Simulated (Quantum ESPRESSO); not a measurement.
# AlN(11-20): a series in the number of layers, part 8 of 13

Aim: how the results for AlN(11-20) change with the number of layers.

Quantum ESPRESSO 7.5; plane-wave DFT, PBE, GBRV ultrasoft pseudopotentials.

So far. Step 11 (Potential by pp.x, 3 layers): The slope in the vacuum is 0.100 eV/Å for an applied 0.10 V/Å, as it should be. Step 13 (Relaxation with pw.x, 4 layers): The relaxation lowers the energy by 99 meV an atom.

## (17) Relaxation with pw.x, 5 layers

System of this step: AlN(11-20), 5 layers. The cell holds 20 atoms: 10 Al and 10 N. Cell: a = 5.424 Å, b = 5.023 Å, c = 22.273 Å, α = 90.0°, β = 90.0°, γ = 90.0°. It derives from AlN. Vacuum lies along c.

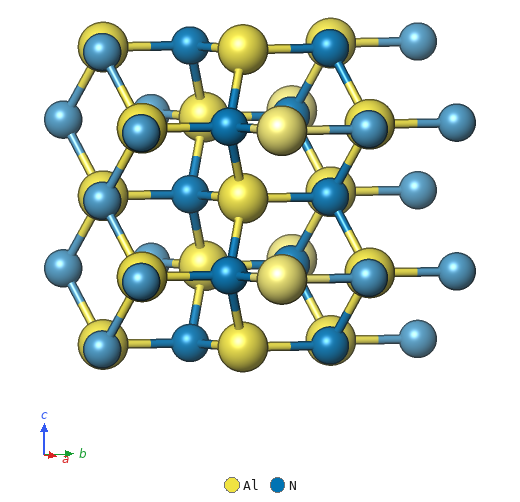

The cell of this step (aluminium yellow, nitrogen blue). Some periodic images of atoms are drawn too.

m2.relax.in reads:

```
&control
  prefix = 'm2.relax'
  outdir = './out'
  pseudo_dir = './pseudo'
  nstep = 90
  forc_conv_thr = 6e-05
  calculation = 'relax'
  etot_conv_thr = 1e-07
/
&system
  ibrav = 0
  nat = 20
  ntyp = 2
  ecutwfc = 40
  ecutrho = 200
  occupations = 'fixed'
/
&electrons
  conv_thr = 1e-10
  mixing_beta = 0.4
  electron_maxstep = 120
/
&ions
/
ATOMIC_SPECIES
  Al  26.9815  al_pbe_v1.uspp.F.UPF
  N   14.0070  n_pbe_v1.2.uspp.F.UPF
CELL_PARAMETERS angstrom
  5.42440360500000 0.00000000000000 0.00000000000000
  0.00000000000000 5.02318495200000 0.00000000000000
  0.00000000000000 0.00000000000000 22.27301116913099
ATOMIC_POSITIONS crystal
  Al  0.333333333300 0.000000000000 0.359389038634
  Al  0.666666666700 0.500000000000 0.359389038634
  N   0.333333333300 0.382000000000 0.359389038634
  N   0.666666666700 0.882000000000 0.359389038634
  Al  0.833333333300 0.000000000000 0.429694519317
  Al  0.166666666700 0.500000000000 0.429694519317
  N   0.833333333300 0.382000000000 0.429694519317
  N   0.166666666700 0.882000000000 0.429694519317
  Al  0.333333333300 0.000000000000 0.500000000000
  Al  0.666666666700 0.500000000000 0.500000000000
  N   0.333333333300 0.382000000000 0.500000000000
  N   0.666666666700 0.882000000000 0.500000000000
  Al  0.833333333300 0.000000000000 0.570305480683
  Al  0.166666666700 0.500000000000 0.570305480683
  N   0.833333333300 0.382000000000 0.570305480683
  N   0.166666666700 0.882000000000 0.570305480683
  Al  0.333333333300 0.000000000000 0.640610961366
  Al  0.666666666700 0.500000000000 0.640610961366
  N   0.333333333300 0.382000000000 0.640610961366
  N   0.666666666700 0.882000000000 0.640610961366
K_POINTS automatic
  4 4 1 0 0 0
```

Command:

```
$ OMP_NUM_THREADS=1 mpirun -n 4 pw.x -nk 1 -in m2.relax.in > m2.relax.out
```

Output:

```text
[banner, memory and clock lines left out]
Program PWSCF v.7.5 starts
[...]
Message from routine setup:
[...]
number of electrons       =        80.00
     number of Kohn-Sham states=           40
     kinetic-energy cutoff     =      40.0000  Ry
     charge density cutoff     =     200.0000  Ry
[...]
number of k points=     9
[...]
Dense  grid:   195693 G-vectors     FFT dimensions: (  48,  48, 192)
[...]
negative rho (up, down):  4.561E-04 0.000E+00
     Starting wfcs are   80 randomized atomic wfcs
[...]
negative rho (up, down):  4.942E-04 0.000E+00
[...]
estimated scf accuracy    <       7.67100557 Ry
[...]
negative rho (up, down):  7.302E-04 0.000E+00
[...]
estimated scf accuracy    <       0.32747701 Ry
[...]
negative rho (up, down):  9.276E-04 0.000E+00
[...]
estimated scf accuracy    <       0.11711362 Ry
[...]
negative rho (up, down):  1.053E-03 0.000E+00
[...]
estimated scf accuracy    <       0.05034155 Ry
[...]
negative rho (up, down):  1.173E-03 0.000E+00
[...]
estimated scf accuracy    <       0.01769016 Ry
[...]
negative rho (up, down):  1.186E-03 0.000E+00
[...]
estimated scf accuracy    <       0.01021832 Ry
[...]
negative rho (up, down):  1.183E-03 0.000E+00
[...]
estimated scf accuracy    <       0.00308325 Ry
[...]
negative rho (up, down):  1.200E-03 0.000E+00
[...]
estimated scf accuracy    <       0.00005746 Ry
[...]
negative rho (up, down):  1.213E-03 0.000E+00
[...]
estimated scf accuracy    <       0.00010194 Ry
[...]
negative rho (up, down):  1.219E-03 0.000E+00
[...]
estimated scf accuracy    <       0.00001657 Ry
[...]
negative rho (up, down):  1.223E-03 0.000E+00
[...]
estimated scf accuracy    <       0.00000047 Ry
[...]
negative rho (up, down):  1.224E-03 0.000E+00
[...]
estimated scf accuracy    <       0.00000014 Ry
[...]
negative rho (up, down):  1.225E-03 0.000E+00
[...]
estimated scf accuracy    <       0.00000005 Ry
[...]
negative rho (up, down):  1.226E-03 0.000E+00
[...]
estimated scf accuracy    <       0.00000001 Ry
[...]
negative rho (up, down):  1.226E-03 0.000E+00
[...]
estimated scf accuracy    <          1.2E-10 Ry
[...]
negative rho (up, down):  1.226E-03 0.000E+00
[...]
estimated scf accuracy    <          7.1E-10 Ry
[...]
negative rho (up, down):  1.227E-03 0.000E+00
[...]
highest occupied level (ev):    -0.6088
!    total energy              =    -269.84046471 Ry
     estimated scf accuracy    <          9.0E-11 Ry
[...]
one-electron contribution =   -2466.45144331 Ry
     hartree contribution      =    1261.04663663 Ry
     xc contribution           =     -97.66119957 Ry
     ewald contribution        =    1033.22554154 Ry
     convergence has been achieved in  17 iterations
     negative rho (up, down):  1.227E-03 0.000E+00
[...]
Total force =     0.229486     Total SCF correction =     0.000015
[...]
negative rho (up, down):  1.424E-03 0.000E+00
[...]
negative rho (up, down):  1.304E-03 0.000E+00
[...]
estimated scf accuracy    <       0.00818857 Ry
[...]
negative rho (up, down):  1.273E-03 0.000E+00
[...]
estimated scf accuracy    <       0.00209821 Ry
[...]
negative rho (up, down):  1.245E-03 0.000E+00
[...]
estimated scf accuracy    <       0.00022730 Ry
[...]
negative rho (up, down):  1.241E-03 0.000E+00
[...]
estimated scf accuracy    <       0.00013254 Ry
[...]
negative rho (up, down):  1.238E-03 0.000E+00
[...]
estimated scf accuracy    <       0.00002133 Ry
[...]
negative rho (up, down):  1.238E-03 0.000E+00
[...]
estimated scf accuracy    <       0.00005242 Ry
[...]
negative rho (up, down):  1.237E-03 0.000E+00
[...]
estimated scf accuracy    <       0.00000428 Ry
[...]
negative rho (up, down):  1.238E-03 0.000E+00
[...]
estimated scf accuracy    <       0.00000040 Ry
[...]
negative rho (up, down):  1.238E-03 0.000E+00
[...]
estimated scf accuracy    <       0.00000003 Ry
[...]
negative rho (up, down):  1.238E-03 0.000E+00
[...]
estimated scf accuracy    <       0.00000005 Ry
[...]
negative rho (up, down):  1.238E-03 0.000E+00
[...]
estimated scf accuracy    <          2.5E-09 Ry
[...]
negative rho (up, down):  1.238E-03 0.000E+00
[...]
estimated scf accuracy    <          5.7E-10 Ry
[...]
negative rho (up, down):  1.238E-03 0.000E+00
[...]
estimated scf accuracy    <          2.5E-10 Ry
[...]
negative rho (up, down):  1.238E-03 0.000E+00
[...]
highest occupied level (ev):    -0.7153
!    total energy              =    -269.88671818 Ry
     estimated scf accuracy    <          5.0E-12 Ry
[...]
one-electron contribution =   -2466.86306303 Ry
     hartree contribution      =    1261.10800414 Ry
     xc contribution           =     -97.79211685 Ry
     ewald contribution        =    1033.66045757 Ry
     convergence has been achieved in  14 iterations
     negative rho (up, down):  1.238E-03 0.000E+00
[...]
Total force =     0.173844     Total SCF correction =     0.000004
[...]
negative rho (up, down):  1.567E-03 0.000E+00
[...]
negative rho (up, down):  1.383E-03 0.000E+00
[...]
estimated scf accuracy    <       0.00758392 Ry
[...]
negative rho (up, down):  1.320E-03 0.000E+00
[...]
estimated scf accuracy    <       0.00177944 Ry
[...]
negative rho (up, down):  1.253E-03 0.000E+00
[...]
estimated scf accuracy    <       0.00021837 Ry
[...]
negative rho (up, down):  1.234E-03 0.000E+00
[...]
estimated scf accuracy    <       0.00010442 Ry
[...]
negative rho (up, down):  1.230E-03 0.000E+00
[...]
estimated scf accuracy    <       0.00001204 Ry
[...]
negative rho (up, down):  1.229E-03 0.000E+00
[...]
estimated scf accuracy    <       0.00002954 Ry
[...]
negative rho (up, down):  1.229E-03 0.000E+00
[...]
estimated scf accuracy    <       0.00000063 Ry
[...]
negative rho (up, down):  1.229E-03 0.000E+00
[...]
estimated scf accuracy    <       0.00000009 Ry
[...]
negative rho (up, down):  1.229E-03 0.000E+00
[...]
estimated scf accuracy    <       0.00000003 Ry
[...]
negative rho (up, down):  1.230E-03 0.000E+00
[...]
estimated scf accuracy    <          3.1E-09 Ry
[...]
negative rho (up, down):  1.230E-03 0.000E+00
[...]
estimated scf accuracy    <          4.3E-09 Ry
[...]
negative rho (up, down):  1.230E-03 0.000E+00
[...]
estimated scf accuracy    <          1.2E-10 Ry
[...]
negative rho (up, down):  1.304E-03 0.000E+00
[...]
estimated scf accuracy    <       0.00001683 Ry
[...]
negative rho (up, down):  1.302E-03 0.000E+00
[...]
estimated scf accuracy    <       0.00000101 Ry
[...]
negative rho (up, down):  1.301E-03 0.000E+00
[...]
estimated scf accuracy    <       0.00000207 Ry
[...]
negative rho (up, down):  1.301E-03 0.000E+00
[...]
estimated scf accuracy    <       0.00000004 Ry
[...]
negative rho (up, down):  1.301E-03 0.000E+00
[...]
estimated scf accuracy    <       0.00000019 Ry
[...]
negative rho (up, down):  1.301E-03 0.000E+00
[...]
estimated scf accuracy    <       0.00000008 Ry
[...]
negative rho (up, down):  1.301E-03 0.000E+00
[...]
estimated scf accuracy    <          3.9E-09 Ry
[...]
negative rho (up, down):  1.301E-03 0.000E+00
[...]
estimated scf accuracy    <          8.1E-10 Ry
[...]
negative rho (up, down):  1.301E-03 0.000E+00
[...]
estimated scf accuracy    <          2.3E-10 Ry
[...]
negative rho (up, down):  1.301E-03 0.000E+00
[...]
highest occupied level (ev):    -1.1218
!    total energy              =    -269.94995351 Ry
     estimated scf accuracy    <          1.2E-12 Ry
[...]
one-electron contribution =   -2477.65457373 Ry
     hartree contribution      =    1265.82523576 Ry
     xc contribution           =     -98.18945389 Ry
     ewald contribution        =    1040.06883834 Ry
     convergence has been achieved in  13 iterations
     negative rho (up, down):  1.301E-03 0.000E+00
[...]
Total force =     0.039527     Total SCF correction =     0.000001
[...]
negative rho (up, down):  1.437E-03 0.000E+00
[...]
negative rho (up, down):  1.367E-03 0.000E+00
[...]
estimated scf accuracy    <       0.00059528 Ry
[...]
negative rho (up, down):  1.334E-03 0.000E+00
[...]
estimated scf accuracy    <       0.00009901 Ry
[...]
negative rho (up, down):  1.326E-03 0.000E+00
[...]
estimated scf accuracy    <       0.00001329 Ry
[...]
negative rho (up, down):  1.323E-03 0.000E+00
[...]
estimated scf accuracy    <       0.00000275 Ry
[...]
negative rho (up, down):  1.321E-03 0.000E+00
[...]
estimated scf accuracy    <       0.00000053 Ry
[...]
negative rho (up, down):  1.322E-03 0.000E+00
[...]
estimated scf accuracy    <       0.00000007 Ry
[...]
negative rho (up, down):  1.322E-03 0.000E+00
[...]
estimated scf accuracy    <       0.00000005 Ry
[...]
negative rho (up, down):  1.322E-03 0.000E+00
[...]
estimated scf accuracy    <       0.00000002 Ry
[...]
negative rho (up, down):  1.322E-03 0.000E+00
[...]
estimated scf accuracy    <          3.3E-09 Ry
[...]
negative rho (up, down):  1.322E-03 0.000E+00
[...]
estimated scf accuracy    <          4.7E-09 Ry
[...]
negative rho (up, down):  1.322E-03 0.000E+00
[...]
estimated scf accuracy    <          1.8E-10 Ry
[...]
negative rho (up, down):  1.322E-03 0.000E+00
[...]
estimated scf accuracy    <          4.4E-10 Ry
[...]
negative rho (up, down):  1.322E-03 0.000E+00
[...]
estimated scf accuracy    <          1.4E-10 Ry
[...]
negative rho (up, down):  1.322E-03 0.000E+00
[...]
highest occupied level (ev):    -1.1559
!    total energy              =    -269.95197031 Ry
     estimated scf accuracy    <          2.5E-12 Ry
[...]
one-electron contribution =   -2482.31072922 Ry
     hartree contribution      =    1268.01203784 Ry
     xc contribution           =     -98.21764640 Ry
     ewald contribution        =    1042.56436747 Ry
     convergence has been achieved in  14 iterations
     negative rho (up, down):  1.322E-03 0.000E+00
[...]
Total force =     0.026910     Total SCF correction =     0.000002
[...]
negative rho (up, down):  1.378E-03 0.000E+00
[...]
negative rho (up, down):  1.350E-03 0.000E+00
[...]
estimated scf accuracy    <       0.00054707 Ry
[...]
negative rho (up, down):  1.339E-03 0.000E+00
[...]
estimated scf accuracy    <       0.00007658 Ry
[...]
negative rho (up, down):  1.336E-03 0.000E+00
[...]
estimated scf accuracy    <       0.00000973 Ry
[...]
negative rho (up, down):  1.335E-03 0.000E+00
[...]
estimated scf accuracy    <       0.00000163 Ry
[...]
negative rho (up, down):  1.335E-03 0.000E+00
[...]
estimated scf accuracy    <       0.00000030 Ry
[...]
negative rho (up, down):  1.335E-03 0.000E+00
[...]
estimated scf accuracy    <       0.00000002 Ry
[...]
negative rho (up, down):  1.335E-03 0.000E+00
[...]
estimated scf accuracy    <       0.00000001 Ry
[...]
negative rho (up, down):  1.335E-03 0.000E+00
[...]
estimated scf accuracy    <          2.5E-09 Ry
[...]
negative rho (up, down):  1.335E-03 0.000E+00
[...]
estimated scf accuracy    <          3.5E-10 Ry
[...]
negative rho (up, down):  1.335E-03 0.000E+00
[...]
estimated scf accuracy    <          7.2E-10 Ry
[...]
negative rho (up, down):  1.335E-03 0.000E+00
[...]
highest occupied level (ev):    -1.1625
!    total energy              =    -269.95306046 Ry
     estimated scf accuracy    <          7.9E-11 Ry
[...]
one-electron contribution =   -2487.40224496 Ry
     hartree contribution      =    1270.49455512 Ry
     xc contribution           =     -98.23101281 Ry
     ewald contribution        =    1045.18564218 Ry
     convergence has been achieved in  11 iterations
     negative rho (up, down):  1.335E-03 0.000E+00
[...]
Total force =     0.022225     Total SCF correction =     0.000014
[...]
negative rho (up, down):  1.367E-03 0.000E+00
[...]
negative rho (up, down):  1.353E-03 0.000E+00
[...]
estimated scf accuracy    <       0.00059677 Ry
[...]
estimated scf accuracy    <          8.4E-11 Ry
[...]
negative rho (up, down):  1.358E-03 0.000E+00
[...]
estimated scf accuracy    <          5.0E-11 Ry
[...]
negative rho (up, down):  1.358E-03 0.000E+00
[...]
highest occupied level (ev):    -1.1399
!    total energy              =    -269.95486823 Ry
     estimated scf accuracy    <          1.2E-12 Ry
[...]
one-electron contribution =   -2505.85447270 Ry
     hartree contribution      =    1279.73120712 Ry
     xc contribution           =     -98.29302213 Ry
     ewald contribution        =    1054.46141949 Ry
     convergence has been achieved in   9 iterations
     negative rho (up, down):  1.358E-03 0.000E+00
[...]
Total force =     0.002890     Total SCF correction =     0.000003
[...]
negative rho (up, down):  1.360E-03 0.000E+00
[...]
negative rho (up, down):  1.360E-03 0.000E+00
[...]
estimated scf accuracy    <       0.00000401 Ry
[...]
negative rho (up, down):  1.359E-03 0.000E+00
[...]
estimated scf accuracy    <       0.00000046 Ry
[...]
negative rho (up, down):  1.359E-03 0.000E+00
[...]
estimated scf accuracy    <       0.00000005 Ry
[...]
negative rho (up, down):  1.359E-03 0.000E+00
[...]
estimated scf accuracy    <          8.8E-09 Ry
[...]
negative rho (up, down):  1.359E-03 0.000E+00
[...]
estimated scf accuracy    <          1.5E-09 Ry
[...]
negative rho (up, down):  1.359E-03 0.000E+00
[...]
estimated scf accuracy    <          1.6E-10 Ry
[...]
negative rho (up, down):  1.359E-03 0.000E+00
[...]
estimated scf accuracy    <          7.8E-11 Ry
[...]
negative rho (up, down):  1.359E-03 0.000E+00
[...]
highest occupied level (ev):    -1.1385
!    total energy              =    -269.95487865 Ry
     estimated scf accuracy    <          2.7E-12 Ry
[...]
one-electron contribution =   -2506.21609662 Ry
     hartree contribution      =    1279.91229804 Ry
     xc contribution           =     -98.29583664 Ry
     ewald contribution        =    1054.64475657 Ry
     convergence has been achieved in   8 iterations
     negative rho (up, down):  1.359E-03 0.000E+00
[...]
Total force =     0.001968     Total SCF correction =     0.000003
[...]
```

It took 17 min on 4 MPI ranks of Arm Neoverse V1, shared host; peak memory 0.73 GiB; 68 min of CPU time.

Step by step:

```tsv
step	energy less that of the first step (eV)	largest force (eV/Å)
1	0.0000	2.5050
2	-0.6293	1.9635
3	-1.1039	1.3404
4	-1.4373	0.5422
5	-1.4897	0.3458
6	-1.5171	0.2183
7	-1.5319	0.1775
8	-1.5431	0.1798
9	-1.5509	0.1654
10	-1.5549	0.0867
11	-1.5562	0.0343
12	-1.5565	0.0261
13	-1.5567	0.0145
14	-1.5568	0.0132
15	-1.5568	0.0090
16	-1.5568	0.0082
17	-1.5568	0.0089
18	-1.5568	0.0068
19	-1.5568	0.0030
20	-1.5568	0.0008
```

The atoms that moved most (Å):

```tsv
atom	dx	dy	dz	length
Al17	0.169	0.093	-0.194	0.274
Al18	-0.169	0.093	-0.194	0.274
Al1	0.169	0.093	0.194	0.274
Al2	-0.169	0.093	0.194	0.274
Al6	-0.011	-0.018	-0.046	0.051
Al14	-0.011	-0.018	0.046	0.051
Al13	0.011	-0.018	0.046	0.051
Al5	0.011	-0.018	-0.046	0.051
```

The relaxation lowers the energy by 78 meV an atom.

Read from the output:

| Quantity | Value |
| --- | --- |
| free energy | -3672.9234 eV |
| valence top, on the run's zero | -1.134 eV |

## (18) Ground state, 5 layers

m2.f0.in reads:

```
&control
  prefix = 'm2.f0'
  outdir = './out'
  pseudo_dir = './pseudo'
  calculation = 'scf'
  tprnfor = .true.
  tefield = .true.
  dipfield = .true.
/
&system
  ibrav = 0
  nat = 20
  ntyp = 2
  ecutwfc = 40
  ecutrho = 200
  occupations = 'fixed'
  edir = 3
  emaxpos = 0.97
  eopreg = 0.04
  eamp = 0.0
  nbnd = 44
/
&electrons
  conv_thr = 1e-09
  mixing_beta = 0.4
  electron_maxstep = 120
  mixing_mode = 'plain'
/
ATOMIC_SPECIES
  Al  26.9815  al_pbe_v1.uspp.F.UPF
  N   14.0070  n_pbe_v1.2.uspp.F.UPF
CELL_PARAMETERS angstrom
  5.42440360500000 0.00000000000000 0.00000000000000
  0.00000000000000 5.02318495200000 0.00000000000000
  0.00000000000000 0.00000000000000 22.27301116913099
ATOMIC_POSITIONS crystal
  Al  0.364428289000 0.018561056900 0.368102373000
  Al  0.635571711000 0.518561056900 0.368102373000
  N   0.332667818300 0.372792311700 0.359818797800
  N   0.667332181700 0.872792311700 0.359818797800
  Al  0.835351825600 -0.003583977000 0.427623459200
  Al  0.164648174400 0.496416023000 0.427623459200
  N   0.833394027600 0.377560825300 0.429210381800
  N   0.166605972400 0.877560825300 0.429210381800
  Al  0.335010733000 -0.001670251700 0.500000000000
  Al  0.664989267000 0.498329748300 0.500000000000
  N   0.329809053200 0.381009818100 0.500000000000
  N   0.670190946800 0.881009818100 0.500000000000
  Al  0.835351825600 -0.003583977000 0.572376540800
  Al  0.164648174400 0.496416023000 0.572376540800
  N   0.833394027600 0.377560825300 0.570789618200
  N   0.166605972400 0.877560825300 0.570789618200
  Al  0.364428289000 0.018561056900 0.631897627000
  Al  0.635571711000 0.518561056900 0.631897627000
  N   0.332667818300 0.372792311700 0.640181202200
  N   0.667332181700 0.872792311700 0.640181202200
K_POINTS automatic
  4 4 1 0 0 0
```

Command:

```
$ OMP_NUM_THREADS=1 mpirun -n 4 pw.x -nk 1 -in m2.f0.in > m2.f0.out
```

Output:

```text
[banner, memory and clock lines left out]
Program PWSCF v.7.5 starts
[...]
number of electrons       =        80.00
     number of Kohn-Sham states=           44
     kinetic-energy cutoff     =      40.0000  Ry
     charge density cutoff     =     200.0000  Ry
[...]
number of k points=    10
[...]
Dense  grid:   195693 G-vectors     FFT dimensions: (  48,  45, 192)
[...]
negative rho (up, down):  4.665E-04 0.000E+00
[...]
Starting wfcs are   80 randomized atomic wfcs
[...]
negative rho (up, down):  5.275E-04 0.000E+00
[...]
estimated scf accuracy    <       7.31096719 Ry
[...]
negative rho (up, down):  7.751E-04 0.000E+00
[...]
estimated scf accuracy    <       0.27342303 Ry
[...]
negative rho (up, down):  1.027E-03 0.000E+00
[...]
estimated scf accuracy    <       0.08789736 Ry
[...]
negative rho (up, down):  1.210E-03 0.000E+00
[...]
estimated scf accuracy    <       0.01622638 Ry
[...]
negative rho (up, down):  1.265E-03 0.000E+00
[...]
estimated scf accuracy    <       0.00294246 Ry
[...]
negative rho (up, down):  1.302E-03 0.000E+00
[...]
estimated scf accuracy    <       0.00017764 Ry
[...]
negative rho (up, down):  1.324E-03 0.000E+00
[...]
estimated scf accuracy    <       0.00005413 Ry
[...]
negative rho (up, down):  1.339E-03 0.000E+00
[...]
estimated scf accuracy    <       0.00000806 Ry
[...]
negative rho (up, down):  1.347E-03 0.000E+00
[...]
estimated scf accuracy    <       0.00000269 Ry
[...]
negative rho (up, down):  1.352E-03 0.000E+00
[...]
estimated scf accuracy    <       0.00000216 Ry
[...]
negative rho (up, down):  1.355E-03 0.000E+00
[...]
estimated scf accuracy    <       0.00000020 Ry
[...]
negative rho (up, down):  1.356E-03 0.000E+00
[...]
estimated scf accuracy    <       0.00000003 Ry
[...]
negative rho (up, down):  1.357E-03 0.000E+00
[...]
estimated scf accuracy    <          1.2E-09 Ry
[...]
negative rho (up, down):  1.358E-03 0.000E+00
[...]
Total length         40.4063 bohr
[...]
estimated scf accuracy    <          1.6E-09 Ry
[...]
negative rho (up, down):  1.359E-03 0.000E+00
[...]
Computed dipole along edir(3) :
        Dipole                0.0000 Ry au,          0.0000 Debye
        Dipole field          0.0000 Ry au,
        Potential amp.       -0.0000 Ry
        Total length         40.4063 bohr
[...]
highest occupied, lowest unoccupied level (ev):    -1.1339    1.5555
!    total energy              =    -269.95487867 Ry
     estimated scf accuracy    <          3.2E-10 Ry
[...]
one-electron contribution =   -2507.88074271 Ry
     hartree contribution      =    1280.74795814 Ry
     xc contribution           =     -98.30250415 Ry
     ewald contribution        =    1055.48041005 Ry
     electric field correction =       0.00000000 Ry
     convergence has been achieved in  15 iterations
     negative rho (up, down):  1.359E-03 0.000E+00
[...]
Total force =     0.000240     Total SCF correction =     0.000012
[...]
```

It took 81 s on 4 MPI ranks; peak memory 0.7 GiB.

Read from the output:

| Item | Value |
| --- | --- |
| free energy | -3672.9232 eV |
| dipole along the normal | 0 e·Å |
| conduction bottom, on the run's zero | 1.556 eV |
| gap by band count | 2.689 eV |

(Continued in part 9 of 13.)

[Logs are printed without paths, hosts, clocks, repeated set-up lines and the standing remarks that a program may print on its own settings, such as how far it seeks lower states.]

[Hosts, paths, dates, database ids (printed as entryN), source tags and the programs' standing remarks are cut or masked in the printed files.]

[Maps of the electrostatic potential energy from the unnamed code leave out the sawtooth potential of an applied field or a dipole correction, so their vacuum need not be flat; planar profiles and work functions include it.]
